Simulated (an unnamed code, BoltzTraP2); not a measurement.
# KLuTe2 (invented, CuAu-ordered zincblende type): deformation potentials from strained cells

Wanted: volume and shear deformation potentials of KLuTe2 (invented, CuAu-ordered zincblende type), with elastic constants from the same runs. The cell was relaxed beforehand at this level; its volume lies 16.5 % under that of the starting entry.

Method: DFT PBE, scalar-relativistic, plane waves, PAW, in the unnamed code.

### Step 1. Starting point

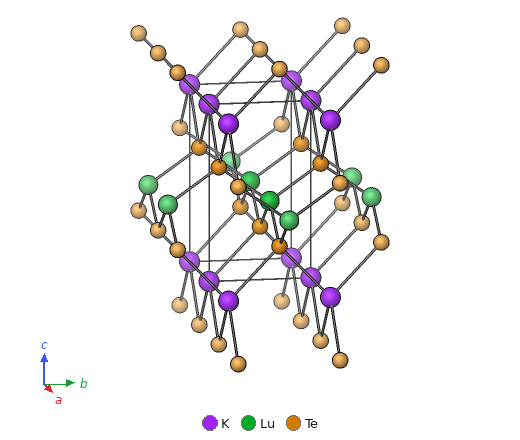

The starting structure, seen slightly off an axis (potassium purple, lutetium green, tellurium orange). 2×1×1 cells are drawn. Some periodic images of atoms are drawn too.

### Step 2. Tight relaxation

The runs that follow take small differences, which need a base closer to rest than an ordinary relaxation gives.

File input.yaml:

```yaml
crystal:
  lattice:
    - [4.7745672131, 0.0, 0.0]
    - [0.0, 4.7745672131, 0.0]
    - [0.0, 0.0, 8.3138778861]
  atoms:
    - { symbol: K, position: [0.0, 0.0, 0.0] }
    - { symbol: Lu, position: [0.5, 0.5, 0.5] }
    - { symbol: Te, position: [0.0, 0.5, 0.2998199228] }
    - { symbol: Te, position: [0.5, 0.0, 0.7001800772] }
kpoints:
  mp_grid: { grid: [6, 6, 4] }
hamiltonian:
  xc: pbe
scf:
  occupations: { method: fixed }
output:
  forces: true
  stress: true
  eigenvalues: true
relax:
  adjacent_minimum: "off"
  f_tol: 0.001
  max_steps: 60
  cell: { stress_tol: 0.01 }
```

Started as:

```sh
$ dft run input.yaml --threads 2 --pin off --max-ram 5120MiB --backend cpu --events-out ev --progress --plain --runs-dir out
```

Numbers of over 12 decimals in the logs are rounded to 6 here.

Output:

```text
Engine: dft, x86_64-unknown-linux-gnu
Pseudopotentials: kind: paw
Pseudopotential: K, paw, valence charge 9, recommended cutoff 420 eV (normal), K.paw
Pseudopotential: Lu, paw, valence charge 25, recommended cutoff 420 eV (normal), Lu.paw
Pseudopotential: Te, paw, valence charge 16, recommended cutoff 420 eV (normal), Te.paw
Functional definition: PBE
  parameter kappa = 0.804
[...]
F+E_penalty+E_count = -30234.48165922 eV   max|allowed force component| = 1.167e-4 eV/Å   (the final SCF, on the basis selected at the relaxed cell)
  cell:  # Å, volume = 189.4547 Å³
    - [4.773394, 0.0, 0]
    - [0.0, 4.773394, 0.0]
    - [0, 0.0, 8.314780]
  atoms:
    - { symbol: K, position: [0, 0.0, 0] }
    - { symbol: Lu, position: [0.500000, 0.500000, 0.5] }
    - { symbol: Te, position: [0, 0.500000, 0.299805] }
    - { symbol: Te, position: [0.500000, 0.0, 0.700195] }
[key lines of the parts left out:]
SCF converged after 6 iterations
Free energy (F): -30234.481659 eV
Fermi energy:    3.874538 eV
P = ⅓ Tr σ = 0.0007 GPa (0.007 kbar)
```

The job ended after 22 s (2 threads of Intel Xeon 6975P-C (Granite Rapids), shared host; peak memory 0.6 GiB).

Little changed from the start: no atom moved by 0.005 Å and no cell edge by 0.1 %.

Numbers from this step:

| Quantity | Value |
| --- | --- |
| free energy | -30234.4817 eV |
| pressure | 7.02e-4 GPa |
| energy per atom | -7558.6204 eV |
| volume per atom | 47.36 Å³ |
| VBM k | 0, 0, 0 |
| CBM k | 0, 0, 0 |
| gap on the ground-state mesh | 2.305 eV |
| direct gap on the ground-state mesh | 2.305 eV |

### Step 3. Curvature at the band edges

Central differences along 13 directions give the curvature at each extremum. Two step lengths are used, which the caption names.

File input.yaml:

```yaml
crystal:
  lattice:
    - [4.7733939118, 0.0, 0.0]
    - [0.0, 4.7733939118, 0.0]
    - [0.0, 0.0, 8.3147803836]
  atoms:
    - { symbol: K, position: [0.0, 0.0, 0.0] }
    - { symbol: Lu, position: [0.5, 0.5, 0.5] }
    - { symbol: Te, position: [0.0, 0.5, 0.2998050273] }
    - { symbol: Te, position: [0.5, 0.0, 0.7001949727] }
kpoints:
  mp_grid: { grid: [6, 6, 4] }
hamiltonian:
  xc: pbe
scf:
  occupations: { method: gaussian, width: 0.01 }
  n_extra_bands: 10
output:
  eigenvalues: true
  eigenstates:
    kpoints:
      - [0.0, 0.0, 0.0]
      - [0.006077674, 0.0, 0.0]
      - [0.0, 0.006077674, 0.0]
      - [0.0, 0.0, 0.010586707]
      - [0.004297564, 0.004297564, 0.0]
      - [0.004297564, -0.004297564, 0.0]
      - [0.004297564, 0.0, 0.007485932]
      - [0.004297564, 0.0, -0.007485932]
      [... 151 more points cut here ...]
checkpoint:
  read: start.run
  write: ck
  compress: false
  write_wavefunctions: false
  write_every: 100000
```

Output:

```text
Warning: checkpoint.read: basis.xc_grid differs: saved 2, current 1 (points along each axis for each point of the dense box; where the key is left out runs that use forces, runs that use the stress, dielectric runs by a finite field, finite-displacement phonons, runs of phonons.displacement_patterns under a GGA or a meta-GGA, phonons by method: dfpt, dielectric runs by the response, runs on support functions, runs on [...]
[...]
--- Band table (eV; the first three rows and the last of 30) ---
  k-point 0: bands = [... 29 lower, 2.8104, 2.8600, 3.8745, 3.8745, 6.1796, 6.7779, 6.9888, 7.3712, ... 6 higher]
  k-point 1: bands = [... 29 lower, 2.8118, 2.8118, 3.8701, 3.8701, 6.2661, 6.8801, 7.2567, 7.3723, ... 6 higher]
  k-point 2: bands = [... 29 lower, 2.8133, 2.8133, 3.8657, 3.8657, 6.3321, 6.9799, 7.3734, 7.8501, ... 6 higher]
  k-point 29: bands = [... 29 lower, 2.5644, 3.1982, 3.1982, 3.3353, 6.2778, 6.2778, 7.1873, 7.3867, ... 6 higher]
[key lines of the parts left out:]
SCF converged after 2 iterations
Free energy (F): -30234.481696 eV
Fermi energy:    5.027113 eV
```

The job ended after 25 s (2 threads; peak memory 0.91 GiB; 50 s of CPU time).

This step gave:

```
gap                             : 2.305 eV
least direct gap at the extrema : 2.305 eV
```

Principal masses from central differences at 0.008 and 0.03 1/Å; none where several bands meet, where no mass tensor could be fitted or where the gap at the point is too small for a parabola. Band extrema:

```csv
band,point,k1,k2,k3,valleys in the zone,degeneracy,E - E_VBM (eV),direct gap there (eV),m1 (m_e),m2 (m_e),m3 (m_e),DOS mass of one valley (m_e),conductivity mass (m_e),non-parabolicity (1/eV)
conduction,Γ,0,0,0,1,1,2.305,2.305,0.346,0.346,1.09,0.508,0.448,-
conduction,M,-0.5,-0.5,0,1,2,2.368,2.643,-,-,-,-,-,-
valence,Γ,0,0,0,1,2,0,2.305,-,-,-,-,-,-
```

The refined gap is 2.305 eV, within a few meV of the value on the ground-state mesh. Spin–orbit coupling is left out, and with these heavy atoms it can move the edges and change the masses.

### Step 4. Strained cell: uniform, +0.5 %

Uniform scaling of the cell gives the volume potentials and the stiffness against it.

The cell differs from the one that the last finished run ended in (a 4.773 → 4.797 Å, b 4.773 → 4.797 Å, c 8.315 → 8.356 Å).

File input.yaml:

```yaml
crystal:
  lattice:
    - [4.7972608814, 0.0, 0.0]
    - [0.0, 4.7972608814, 0.0]
    - [0.0, 0.0, 8.3563542855]
  atoms:
    - { symbol: K, position: [0.0, 0.0, 0.0] }
    - { symbol: Lu, position: [0.5, 0.5, 0.5] }
    - { symbol: Te, position: [0.0, 0.5, 0.2998050273] }
    - { symbol: Te, position: [0.5, 0.0, 0.7001949727] }
kpoints:
  mp_grid: { grid: [6, 6, 4] }
hamiltonian:
  xc: pbe
scf:
  occupations: { method: gaussian, width: 0.01 }
  n_extra_bands: 8
output:
  forces: true
  stress: true
  eigenvalues: true
  eigenstates: { kpoints: [[0.0, 0.0, 0.0], [0.5, 0.5, 0.0], [0.0, 0.0, 0.0]] }
  write_potential: true
  volumetric_format: npy
relax:
  adjacent_minimum: "off"
  f_tol: 0.002
  max_steps: 30
```

Output:

```text
[...]
k-point 29: bands = [... 29 lower, 2.4557, 3.0880, 3.0880, 3.2419, 6.1670, 6.1670, 7.0402, 7.2471, ... 4 higher]
--- Relaxed structure (4 steps of the walk, 4 accepted, 0 SCFs on fresh bases) ---
  F+E_penalty+E_count = -30234.47922365 eV   max|allowed force component| = 3.578e-5 eV/Å
  atoms:
    - { symbol: K, position: [0, 0.0, 0] }
    - { symbol: Lu, position: [0.500000, 0.500000, 0.5] }
    - { symbol: Te, position: [0, 0.500000, 0.301225] }
    - { symbol: Te, position: [0.500000, 0.0, 0.698775] }
[key lines of the parts left out:]
SCF converged after 4 iterations
Free energy (F): -30234.479224 eV
Fermi energy:    4.891628 eV
P = ⅓ Tr σ = -0.2689 GPa (-2.689 kbar)
```

Wall time 21 s (2 threads); peak memory 0.62 GiB.

The steps of the relaxation:

```csv
step,energy less that of the first step (eV),largest force component (eV/Å)
1,0.0000,0.0635
2,-0.0007,0.0143
3,-0.0008,0.0000
4,-0.0008,0.0000
```

The run keeps the 8 symmetry operations that it works with, so distortions that break them were not tested.

The atoms that moved most (Å):

```csv
atom,dx,dy,dz,length
Te4,0.000,0.000,-0.012,0.012
Te3,0.000,0.000,0.012,0.012
```

Final coordinates:

```xyz
4
Lattice="4.7973 0.0000 0.0000 0.0000 4.7973 0.0000 0.0000 0.0000 8.3564" Properties=species:S:1:pos:R:3 pbc="T T T"
K     0.0000    0.0000    0.0000
Lu    2.3986    2.3986    4.1782
Te    0.0000    2.3986    2.5171
Te    2.3986    0.0000    5.8392
```

From the run's Fermi level; bands 1 to 33 are filled. Levels at the listed points:

```csv
k1,k2,k3,band 31 (eV),band 32 (eV),band 33 (eV),band 34 (eV),band 35 (eV),band 36 (eV)
0,0,0,-2.14,-1.134,-1.134,1.134,1.759,2
0.5,0.5,0,-1.8,-1.8,-1.397,1.239,1.239,1.93
0,0,0,-2.14,-1.134,-1.134,1.134,1.759,2
```

The pressure is -0.27 GPa.

From the first step to the last the energy fell by 0.001 eV, and the largest move was 0.012 Å (Te3 and 1 other atom alike).

### Step 5. Strained cell: uniform, -0.5 %

The opposite sign, so that central differences cancel the even orders.

The cell differs from the one that the last finished run ended in (a 4.797 → 4.750 Å, b 4.797 → 4.750 Å, c 8.356 → 8.273 Å).

input.yaml, as its differences from that of step 4:

```diff
@@ -2,5 +2,5 @@
   lattice:
-    - [4.7972608814, 0.0, 0.0]
-    - [0.0, 4.7972608814, 0.0]
-    - [0.0, 0.0, 8.3563542855]
+    - [4.7495269423, 0.0, 0.0]
+    - [0.0, 4.7495269423, 0.0]
+    - [0.0, 0.0, 8.2732064817]
   atoms:
```

Output:

```text
[...]
Crystal: 4 atoms, lattice volume = 186.627 Å³
Basis set: ecut = 420 eV, 3619 PW (Γ), exchange–correlation on 64×64×120 points (8 copies of the dense FFT grid, shifted against one another)
Bands: 41, of which v1, the nominal top of the filled ones, is band 33 counted from 1 (32 counted from 0)
Symmetry: 8 space group operations
[...]
k-point 29: bands = [... 29 lower, 2.6753, 3.3114, 3.3114, 3.4312, 6.3908, 6.3908, 7.3380, 7.5293, ... 4 higher]
--- Relaxed structure (4 steps of the walk, 4 accepted, 0 SCFs on fresh bases) ---
  F+E_penalty+E_count = -30234.47912328 eV   max|allowed force component| = 4.569e-5 eV/Å
  atoms:
    - { symbol: K, position: [0, 0.0, 0] }
    - { symbol: Lu, position: [0.500000, 0.500000, 0.5] }
    - { symbol: Te, position: [0, 0.500000, 0.298401] }
    - { symbol: Te, position: [0.500000, 0.0, 0.701599] }
[key lines of the parts left out:]
SCF converged after 3 iterations
Free energy (F): -30234.479123 eV
Fermi energy:    5.165511 eV
P = ⅓ Tr σ = 0.2902 GPa (2.902 kbar)
```

Run time: 21 s. Hardware: 2 threads; peak memory 0.6 GiB; 41 s of CPU time.

Step by step:

```csv
step,energy less that of the first step (eV),largest force component (eV/Å)
1,0.0000,0.0666
2,-0.0007,0.0203
3,-0.0008,0.0001
4,-0.0008,0.0000
```

The run keeps the 8 symmetry operations that it works with, so distortions that break them were not tested.

The atoms that moved most (Å):

```csv
atom,dx,dy,dz,length
Te4,0.000,0.000,0.012,0.012
Te3,0.000,0.000,-0.012,0.012
```

Final coordinates:

```xyz
4
Lattice="4.7495 0.0000 0.0000 0.0000 4.7495 0.0000 0.0000 0.0000 8.2732" Properties=species:S:1:pos:R:3 pbc="T T T"
K     0.0000    0.0000    0.0000
Lu    2.3748    2.3748    4.1366
Te    0.0000    2.3748    2.4687
Te    2.3748    0.0000    5.8045
```

From the run's Fermi level; bands 1 to 33 are filled. Levels at the listed points:

```csv
k1,k2,k3,band 31 (eV),band 32 (eV),band 33 (eV),band 34 (eV),band 35 (eV),band 36 (eV)
0,0,0,-2.194,-1.171,-1.171,1.171,1.742,1.922
0.5,0.5,0,-1.851,-1.851,-1.459,1.191,1.191,1.938
0,0,0,-2.194,-1.171,-1.171,1.171,1.742,1.922
```

The pressure is 0.29 GPa.

First to last step the energy falls by 0.001 eV; the largest move, 0.012 Å, is that of Te4 and 1 other atom alike.

### Step 6. Strained cell: along x, +0.5 %

A stretch along x gives the potentials and stresses for that axis.

The cell differs from the one that the last finished run ended in (a 4.750 → 4.797 Å, b 4.750 → 4.773 Å, c 8.273 → 8.315 Å).

input.yaml, as its differences from that of step 5:

```diff
@@ -2,5 +2,5 @@
   lattice:
-    - [4.7495269423, 0.0, 0.0]
-    - [0.0, 4.7495269423, 0.0]
-    - [0.0, 0.0, 8.2732064817]
+    - [4.7972608814, 0.0, 0.0]
+    - [0.0, 4.7733939118, 0.0]
+    - [0.0, 0.0, 8.3147803836]
   atoms:
```

Output:

```text
[...]
Crystal: 4 atoms, lattice volume = 190.402 Å³
Basis set: ecut = 420 eV, 3669 PW (Γ), exchange–correlation on 72×64×120 points (8 copies of the dense FFT grid, shifted against one another)
Bands: 41, of which v1, the nominal top of the filled ones, is band 33 counted from 1 (32 counted from 0)
Symmetry: 4 space group operations
[...]
--- Relaxed structure (4 steps of the walk, 4 accepted, 0 SCFs on fresh bases) ---
  F+E_penalty+E_count = -30234.48125110 eV   max|allowed force component| = 9.331e-4 eV/Å
  atoms:
    - { symbol: K, position: [0.0, 0.0, -0.000282585] }
    - { symbol: Lu, position: [0.5, 0.500000, 0.499558] }
    - { symbol: Te, position: [0.0, 0.500000, 0.300671] }
    - { symbol: Te, position: [0.5, 0.0, 0.700054] }
[key lines of the parts left out:]
SCF converged after 6 iterations
Free energy (F): -30234.481251 eV
Fermi energy:    4.984690 eV
P = ⅓ Tr σ = -0.0857 GPa (-0.857 kbar)
```

The job ended after 35 s (2 threads; peak memory 0.69 GiB).

The steps of the relaxation:

```csv
step,energy less that of the first step (eV),largest force component (eV/Å)
1,0.0000,0.0535
2,-0.0001,0.0490
3,-0.0003,0.0026
4,-0.0003,0.0009
```

The run keeps the 4 symmetry operations that it works with, so distortions that break them were not tested.

The relaxed structure:

```xyz
4
Lattice="4.7973 0.0000 0.0000 0.0000 4.7734 0.0000 0.0000 0.0000 8.3148" Properties=species:S:1:pos:R:3 pbc="T T T"
K     0.0000    0.0000   -0.0023
Lu    2.3986    2.3867    4.1537
Te    0.0000    2.3867    2.5000
Te    2.3986    0.0000    5.8208
```

From the run's Fermi level; bands 1 to 33 are filled. Levels at the listed points:

```csv
k1,k2,k3,band 31 (eV),band 32 (eV),band 33 (eV),band 34 (eV),band 35 (eV),band 36 (eV)
0,0,0,-2.161,-1.17,-1.139,1.139,1.757,1.974
0.5,0.5,0,-1.826,-1.812,-1.418,1.212,1.224,1.923
0,0,0,-2.161,-1.17,-1.139,1.139,1.757,1.974
```

From the first step to the last the energy fell by 0.000 eV, and the largest move was 0.007 Å (Te3).

### Step 7. Strained cell: along x, -0.5 %

The same strain reversed: the difference of the two runs gives the linear term.

The cell differs from the one that the last finished run ended in (a 4.797 → 4.750 Å).

input.yaml, as its differences from that of step 6:

```diff
@@ -2,3 +2,3 @@
   lattice:
-    - [4.7972608814, 0.0, 0.0]
+    - [4.7495269423, 0.0, 0.0]
     - [0.0, 4.7733939118, 0.0]
```

Output:

```text
[...]
Crystal: 4 atoms, lattice volume = 188.507 Å³
Basis set: ecut = 420 eV, 3635 PW (Γ), exchange–correlation on 64×64×120 points (8 copies of the dense FFT grid, shifted against one another)
Bands: 41, of which v1, the nominal top of the filled ones, is band 33 counted from 1 (32 counted from 0)
Symmetry: 4 space group operations
[...]
k-point 47: bands = [... 29 lower, 2.6037, 3.2275, 3.2420, 3.3662, 6.3108, 6.3223, 7.2434, 7.4415, ... 4 higher]
--- Relaxed structure (5 steps of the walk, 5 accepted, 0 SCFs on fresh bases) ---
  F+E_penalty+E_count = -30234.48125095 eV   max|allowed force component| = 8.317e-4 eV/Å
  atoms:
    - { symbol: K, position: [0.0, 0.0, 0.000294037] }
    - { symbol: Lu, position: [0.5, 0.5, 0.500439] }
    - { symbol: Te, position: [0.0, 0.5, 0.298935] }
    - { symbol: Te, position: [0.5, 0.0, 0.700332] }
[key lines of the parts left out:]
SCF converged after 4 iterations
Free energy (F): -30234.481251 eV
Fermi energy:    5.085336 eV
P = ⅓ Tr σ = 0.0883 GPa (0.883 kbar)
```

Wall time 46 s (2 threads); peak memory 0.67 GiB.

Relaxation path:

```csv
step,energy less that of the first step (eV),largest force component (eV/Å)
1,0.0000,0.0558
2,-0.0001,0.0528
3,-0.0003,0.0025
4,-0.0003,0.0026
5,-0.0003,0.0008
```

The run keeps the 4 symmetry operations that it works with, so distortions that break them were not tested.

Final coordinates:

```
K Lu Te
1.0
     4.74953    0.00000    0.00000
     0.00000    4.77339    0.00000
     0.00000    0.00000    8.31478
K Lu Te
1 1 2
Direct
  0.00000 0.00000 0.00029
  0.50000 0.50000 0.50044
  0.00000 0.50000 0.29894
  0.50000 0.00000 0.70033
```

From the run's Fermi level; bands 1 to 33 are filled. Levels at the listed points:

```csv
k1,k2,k3,band 31 (eV),band 32 (eV),band 33 (eV),band 34 (eV),band 35 (eV),band 36 (eV)
0,0,0,-2.189,-1.181,-1.15,1.15,1.728,1.935
0.5,0.5,0,-1.855,-1.84,-1.453,1.191,1.203,1.93
0,0,0,-2.189,-1.181,-1.15,1.15,1.728,1.935
```

From the first step to the last the energy fell by 0.000 eV, and the largest move was 0.007 Å (Te3).

(Continued in part 2 of 2.)

[Launcher and loader lines and one remark on files are left out of these logs.]

[Logs are printed without paths, hosts, clocks, repeated set-up lines and the standing remarks that a program may print on its own settings, such as how far it seeks lower states.]

[Hosts, paths, dates, database ids (printed as entryN), source tags and the programs' standing remarks are cut or masked in the printed files.]
